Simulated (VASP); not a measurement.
**Workfunction calculation, with input and output: C$_{5}$H (part 1 of 2)**

- system: C$_{5}$H (slab, 24 atoms in the cell)
- method: Kohn-Sham DFT of a periodic cell, PBE, VASP PAW PBE potentials, recommended, no spin polarisation (VASP 6.6.1)

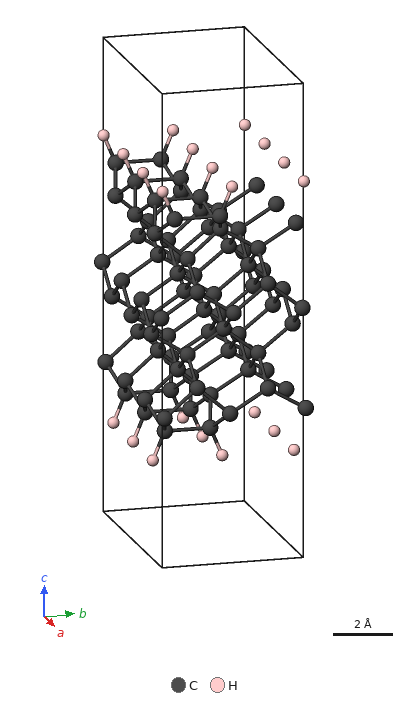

Figure 1. The structure as given in the input (ball-and-stick view of the 3 × 1 repeat of the cell, with the vacuum cut short, seen slightly off an axis). Near neighbours in the crystal (not all of them lie inside the picture): C has 3 C at 1.54 to 1.62 Å and 1 H at 1.10 Å; C has 4 C at 1.53 to 1.57 Å; H has 1 C at 1.10 Å.

INCAR:
```
SYSTEM = HC5
PREC = Accurate
ENCUT = 420
EDIFF = 1E-6
ISMEAR = 0
SIGMA = 0.05
LREAL = .FALSE.
LASPH = .TRUE.
NELM = 80
ALGO = Normal
ISIF = 2
LWAVE = .FALSE.
LCHARG = .TRUE.
GGA = PE
LELF = .TRUE.
LVHAR = .TRUE.
LVACPOTAV = .TRUE.
```

KPOINTS:
```
Automatic mesh
0
G
  8 4 1
  0 0 0
```

POSCAR:
```
HC5
1.0
    2.5222500000      0.0000000000      0.0000000000
    0.0000000000      5.0445000000      0.0000000000
    0.0000000000      0.0000000000     24.0355500000
C H
20 4
Direct
    0.0000000000      0.0894790000      0.6642480000
    0.0000000000      0.4105210000      0.6642480000
    0.5000000000      0.0179410000      0.6305120000
    0.5000000000      0.4820590000      0.6305120000
    0.5000000000      0.2500000000      0.5888820000
    0.5000000000      0.7500000000      0.5970280000
    0.0000000000      0.2500000000      0.5532010000
    1.0000000000      0.7500000000      0.5584400000
    0.0000000000      0.5061930000      0.5185900000
    1.0000000000      0.9938070000      0.5185900000
    0.5000000000      0.5061930000      0.4814110000
    0.5000000000      0.9938070000      0.4814110000
    0.5000000000      0.7500000000      0.4415600000
    0.5000000000      0.2500000000      0.4467990000
    0.0000000000      0.7500000000      0.4029720000
    0.0000000000      0.2500000000      0.4111180000
    0.0000000000      0.0179410000      0.3694880000
    0.0000000000      0.4820590000      0.3694880000
    0.5000000000      0.0894790000      0.3357520000
    0.5000000000      0.4105210000      0.3357520000
    0.0000000000      0.0041372000      0.7064280000
    0.0000000000      0.4958630000      0.7064280000
    0.5000000000      0.0041372000      0.2935720000
    0.5000000000      0.4958630000      0.2935720000
```

Machine: 1 thread of Intel Xeon @ 2.50GHz (Skylake/Cascade Lake), 64 GiB of memory available, shared host.

Launch command:
```bash
cat potpaw_PBE.64/C/POTCAR potpaw_PBE.64/H/POTCAR > POTCAR
mpirun -np 1 vasp_std > vasp.out
```

OSZICAR:
```
N       E                     dE             d eps       ncg     rms          rms(c)
DAV:   1     0.529067207616E+03    0.52907E+03   -0.35913E+04  1674   0.114E+03
DAV:   2    -0.146263895350E+03   -0.67533E+03   -0.64980E+03  2287   0.295E+02
DAV:   3    -0.202828201566E+03   -0.56564E+02   -0.56189E+02  1964   0.895E+01
DAV:   4    -0.204368561533E+03   -0.15404E+01   -0.15359E+01  2308   0.159E+01
DAV:   5    -0.204418456585E+03   -0.49895E-01   -0.49859E-01  2292   0.269E+00    0.188E+01
DAV:   6    -0.197752586874E+03    0.66659E+01   -0.60972E+00  1989   0.947E+00    0.109E+01
DAV:   7    -0.195486524624E+03    0.22661E+01   -0.62859E+00  2036   0.959E+00    0.297E+00
DAV:   8    -0.195448004905E+03    0.38520E-01   -0.51299E-01  2060   0.371E+00    0.753E-01
DAV:   9    -0.195440999396E+03    0.70055E-02   -0.13011E-01  2032   0.165E+00    0.361E-01
DAV:  10    -0.195436989718E+03    0.40097E-02   -0.15956E-02  2172   0.522E-01    0.137E-01
DAV:  11    -0.195436022598E+03    0.96712E-03   -0.21352E-03  2085   0.220E-01    0.810E-02
DAV:  12    -0.195435677350E+03    0.34525E-03   -0.16524E-03  2021   0.157E-01    0.642E-02
DAV:  13    -0.195436804481E+03   -0.11271E-02   -0.66228E-04  2003   0.148E-01    0.261E-02
DAV:  14    -0.195437346737E+03   -0.54226E-03   -0.33955E-04  1899   0.830E-02    0.209E-02
DAV:  15    -0.195437616289E+03   -0.26955E-03   -0.44444E-05  2041   0.328E-02    0.133E-02
DAV:  16    -0.195437748744E+03   -0.13245E-03   -0.51196E-05  1863   0.264E-02    0.565E-03
DAV:  17    -0.195437854752E+03   -0.10601E-03   -0.12417E-05  1913   0.135E-02    0.459E-03
DAV:  18    -0.195438035455E+03   -0.18070E-03   -0.12271E-05  1675   0.880E-03    0.272E-03
DAV:  19    -0.195438179849E+03   -0.14439E-03   -0.12293E-05  1692   0.764E-03    0.197E-03
DAV:  20    -0.195438231951E+03   -0.52102E-04   -0.28331E-06  1460   0.603E-03    0.134E-03
DAV:  21    -0.195438249197E+03   -0.17246E-04   -0.89803E-07  1350   0.268E-03    0.446E-04
DAV:  22    -0.195438253371E+03   -0.41739E-05   -0.18912E-07  1298   0.176E-03    0.521E-04
DAV:  23    -0.195438255928E+03   -0.25574E-05   -0.15179E-07  1218   0.107E-03    0.153E-04
DAV:  24    -0.195438256234E+03   -0.30539E-06   -0.26817E-08  1311   0.504E-04
   1 F= -.19543826E+03 E0= -.19543826E+03  d E =-.566580E-13
```

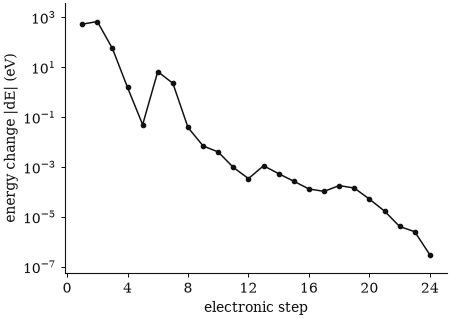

Figure 2. Convergence of the self-consistent field: energy change |dE| against the electronic step. It takes 24 electronic steps. The density is held fixed in the first few steps, and dE rises again when its update begins.

Parts of OUTCAR:
```
SYSTEM = HC5
   PREC = Accurate
   ENCUT = 420
   EDIFF = 1E-6
   ISMEAR = 0
   LREAL = .FALSE.
   LASPH = .TRUE.
   NELM = 80
   ISIF = 2
   GGA = PE

 ion  position               nearest neighbor table
   1  0.000  0.089  0.664-  21 1.10   3 1.54   3 1.54   2 1.62
   2  0.000  0.411  0.664-  22 1.10   4 1.54   4 1.54   1 1.62
   3  0.500  0.018  0.631-   5 1.54   1 1.54   1 1.54   6 1.57
   4  0.500  0.482  0.631-   5 1.54   2 1.54   2 1.54   6 1.57
   5  0.500  0.250  0.589-   7 1.53   7 1.53   3 1.54   4 1.54
   6  0.500  0.750  0.597-   8 1.57   8 1.57   3 1.57   4 1.57
   7  0.000  0.250  0.553-   5 1.53   5 1.53  10 1.54   9 1.54
   8  0.000  0.750  0.558-   9 1.56  10 1.56   6 1.57   6 1.57
   9  0.000  0.506  0.519-   7 1.54  11 1.55  11 1.55   8 1.56
  10  0.000  0.994  0.519-   7 1.54  12 1.55  12 1.55   8 1.56
  11  0.500  0.506  0.481-  14 1.54   9 1.55   9 1.55  13 1.56
  12  0.500  0.994  0.481-  14 1.54  10 1.55  10 1.55  13 1.56
  13  0.500  0.750  0.442-  11 1.56  12 1.56  15 1.57  15 1.57
  14  0.500  0.250  0.447-  16 1.53  16 1.53  11 1.54  12 1.54
  15  0.000  0.750  0.403-  13 1.57  13 1.57  18 1.57  17 1.57
  16  0.000  0.250  0.411-  14 1.53  14 1.53  18 1.54  17 1.54
  17  0.000  0.018  0.369-  16 1.54  19 1.54  19 1.54  15 1.57
  18  0.000  0.482  0.369-  16 1.54  20 1.54  20 1.54  15 1.57
  19  0.500  0.089  0.336-  23 1.10  17 1.54  17 1.54  20 1.62
  20  0.500  0.411  0.336-  24 1.10  18 1.54  18 1.54  19 1.62
  21  0.000  0.004  0.706-   1 1.10
  22  0.000  0.496  0.706-   2 1.10
  23  0.500  0.004  0.294-  19 1.10
  24  0.500  0.496  0.294-  20 1.10

  LATTYP: Found a simple orthorhombic cell.
 ALAT       =     2.5222500000
 B/A-ratio  =     2.0000000000
 C/A-ratio  =     9.5294082664

  Lattice vectors:

 A1 = (   2.5222500000,   0.0000000000,   0.0000000000)
 A2 = (   0.0000000000,   5.0445000000,   0.0000000000)
 A3 = (   0.0000000000,   0.0000000000,  24.0355500000)

Analysis of symmetry for initial positions (statically):
=====================================================================
 Subroutine PRICEL returns:
 Original cell was already a primitive cell.

 Routine SETGRP: Setting up the symmetry group for a
 simple orthorhombic supercell.

 Subroutine GETGRP returns: Found  8 space group operations
 (whereof  2 operations were pure point group operations)
 out of a pool of  8 trial point group operations.

The static configuration has the point symmetry C_1h.
 The point group associated with its full space group is D_2h.

Analysis of symmetry for dynamics (positions and initial velocities):
=====================================================================
 Subroutine PRICEL returns:
 Original cell was already a primitive cell.

 Routine SETGRP: Setting up the symmetry group for a
 simple orthorhombic supercell.

 Subroutine GETGRP returns: Found  8 space group operations
 (whereof  2 operations were pure point group operations)
 out of a pool of  8 trial point group operations.

The dynamic configuration has the point symmetry C_1h.
 The point group associated with its full space group is D_2h.

 Subroutine INISYM returns: Found  8 space group operations
 (whereof  2 operations are pure point group operations),
 and found     1 'primitive' translations

----------------------------------------------------------------------------------------

                                     Primitive cell

  volume of cell :     305.8161

  direct lattice vectors                    reciprocal lattice vectors
     2.522250000  0.000000000  0.000000000     0.396471404  0.000000000  0.000000000
     0.000000000  5.044500000  0.000000000     0.000000000  0.198235702  0.000000000
     0.000000000  0.000000000 24.035550000     0.000000000  0.000000000  0.041605039

  length of vectors
     2.522250000  5.044500000 24.035550000     0.396471404  0.198235702  0.041605039

  position of ions in fractional coordinates (direct lattice)
     0.000000000  0.089479000  0.664248000
     0.000000000  0.410521000  0.664248000
     0.500000000  0.017941000  0.630512000
     0.500000000  0.482059000  0.630512000
     0.500000000  0.250000000  0.588882000
     0.500000000  0.750000000  0.597028000
     0.000000000  0.250000000  0.553201000
     0.000000000  0.750000000  0.558440000
     0.000000000  0.506193000  0.518590000
     0.000000000  0.993807000  0.518590000
     0.500000000  0.506193000  0.481411000
     0.500000000  0.993807000  0.481411000
     0.500000000  0.750000000  0.441560000
     0.500000000  0.250000000  0.446799000
     0.000000000  0.750000000  0.402972000
     0.000000000  0.250000000  0.411118000
     0.000000000  0.017941000  0.369488000
     0.000000000  0.482059000  0.369488000
     0.500000000  0.089479000  0.335752000
     0.500000000  0.410521000  0.335752000
     0.000000000  0.004137200  0.706428000
     0.000000000  0.495863000  0.706428000
     0.500000000  0.004137200  0.293572000
     0.500000000  0.495863000  0.293572000

  ion indices of the primitive-cell ions
   primitive index   ion index
                 1           1
                 2           2
                 3           3
                 4           4
                 5           5
                 6           6
                 7           7
                 8           8
                 9           9
                10          10
                11          11
                12          12
                13          13
                14          14
                15          15
                16          16
                17          17
                18          18
                19          19
                20          20
                21          21
                22          22
                23          23
                24          24

----------------------------------------------------------------------------------------

 KPOINTS: Automatic mesh

Automatic generation of k-mesh.
 Grid dimensions read from file:
 generate k-points for:    8    4    1

 Generating k-lattice:

  Cartesian coordinates                     Fractional coordinates (reciprocal lattice)
     0.049558926  0.000000000  0.000000000     0.125000000  0.000000000  0.000000000
     0.000000000  0.049558926  0.000000000     0.000000000  0.250000000  0.000000000
     0.000000000  0.000000000  0.041605039     0.000000000  0.000000000  1.000000000

  Length of vectors
     0.049558926  0.049558926  0.041605039

  Shift w.r.t. Gamma in fractional coordinates (k-lattice)
     0.000000000  0.000000000  0.000000000

 Subroutine IBZKPT returns following result:
 ===========================================

 Found     15 irreducible k-points:

 Following reciprocal coordinates:
            Coordinates               Weight
  0.000000  0.000000  0.000000      1.000000
  0.125000  0.000000  0.000000      2.000000
  0.250000  0.000000  0.000000      2.000000
  0.375000  0.000000  0.000000      2.000000
  0.500000  0.000000  0.000000      1.000000
  0.000000  0.250000  0.000000      2.000000
  0.125000  0.250000  0.000000      4.000000
  0.250000  0.250000  0.000000      4.000000
  0.375000  0.250000  0.000000      4.000000
  0.500000  0.250000  0.000000      2.000000
  0.000000  0.500000  0.000000      1.000000
  0.125000  0.500000  0.000000      2.000000
  0.250000  0.500000  0.000000      2.000000
  0.375000  0.500000  0.000000      2.000000
  0.500000  0.500000  0.000000      1.000000
   k-points           NKPTS =     15   k-points in BZ     NKDIM =     15   number of bands    NBANDS=     55
   number of dos      NEDOS =    301   number of ions     NIONS =     24
   total plane-waves  NPLWV = 104976
   dimension x,y,z NGX =    18 NGY =   36 NGZ =  162
   dimension x,y,z NGXF=    36 NGYF=   72 NGZF=  324
   ions per type =              20   4
   NGX,Y,Z   is equivalent  to a cutoff of  11.86, 11.86, 11.21 a.u.
   NGXF,Y,Z  is equivalent  to a cutoff of  23.73, 23.73, 22.41 a.u.
 SYSTEM =  HC5
   PREC   = accura    normal or accurate (medium, high low for compatibility)
   ISTART =      0    job   : 0-new  1-cont  2-samecut
   ICHARG =      2    charge: 1-file 2-atom 10-const
   ISPIN  =      1    spin polarized calculation?
   LNONCOLLINEAR =      F non collinear calculations
   LSORBIT =      F    spin-orbit coupling
   LASPH  =      T    aspherical Exc in radial PAW
   ENCUT  =  420.0 eV  30.87 Ry    5.56 a.u.   4.21  8.43 40.16*2*pi/ulx,y,z
   NELM   =     80;   NELMIN=  2; NELMDL= -5     # of ELM steps
   EDIFF  = 0.1E-05   stopping-criterion for ELM
   LREAL  =      F    real-space projection
   EDIFFG = 0.1E-04   stopping-criterion for IOM
   NSW    =      0    number of steps for IOM
   IBRION =     -1    ionic relax: 0-MD 1-quasi-New 2-CG
   NFREE  =      0    steps in history (QN), initial steepest desc. (CG)
   ISIF   =      2    stress and relaxation
   ISYM   =      2    0-nonsym 1-usesym 2-fastsym
   POTIM  = 0.5000    time-step for ionic-motion
   TEBEG  =    0.0;   TEEND  =   0.0 temperature during run
   PSTRESS=    0.0 pullay stress
   NELECT =      84.0000    total number of electrons
   NUPDOWN=      -1.0000    fix difference up-down
   EMIN   =  10.00;   EMAX   =-10.00  energy-range for DOS
   EFERMI =   0.00;   METHOD = LEGACY
   ISMEAR =     0;   SIGMA  =   0.05  broadening in eV -4-tet -1-fermi 0-gaus
   EFERMI_NEDOS =   21; number of points for ismear=-14 and -15
   IALGO  =     38    algorithm
   IMIX   =      4    mixing-type and parameters
     AMIX     =   0.40;   BMIX     =  1.00
     AMIX_MAG =   1.60;   BMIX_MAG =  1.00
  volume/ion in A,a.u.               =      12.74        85.99
  Fermi-wavevector in a.u.,A,eV,Ry     =   1.064179  2.011006 15.408270  1.132476
  Thomas-Fermi vector in A             =   2.199688
   LORBIT       =      0    0 simple, 1 ext, 2 COOP (PROOUT), +10 PAW based schemes
   GGA     = PE    functional components
   LHFCALC =     F    Hartree Fock is set to
   AEXX    =    0.0000 exact exchange contribution
   IVDW    =     0    specifies the selected vdW correction
   LEPSILON=     F    determine dielectric tensor
   LRPA    =     F    only Hartree local field effects (RPA)
 non-spin polarized calculation
 Gauss-broadening in eV      SIGMA  =   0.05
  energy-cutoff  :      420.00
  volume of cell :      305.82
 maximum number of plane-waves:      6016
 NGX is ok and might be reduce to    18
   NGX =  9   NGY = 17   NGZ = 81

 number of electron      84.0000002 magnetization

 Free energy of the ion-electron system (eV)
  ---------------------------------------------------
  ext. energy  EPLUGINS =         0.00000000
  ---------------------------------------------------
  free energy    TOTEN  =      -195.43825623 eV

  energy without entropy =     -195.43825623  energy(sigma->0) =     -195.43825623

 E-fermi :   1.1635     XC(G=0):  -6.0719     alpha+bet : -6.9156

 val. band max:        0.9212841300   @ k =   0.0000   0.0000   0.0000
 cond. band min:       4.1806066300   @ k =   0.0000   0.0000   0.0000
 fundamental gap:      3.2593225000
 Fermi energy:         1.1635025778
```

The VASP run behind this took 5.7 min of wall time on one MPI rank of Intel Xeon Platinum 8259CL (Skylake/Cascade Lake). The machine was shared, so the time is rough.
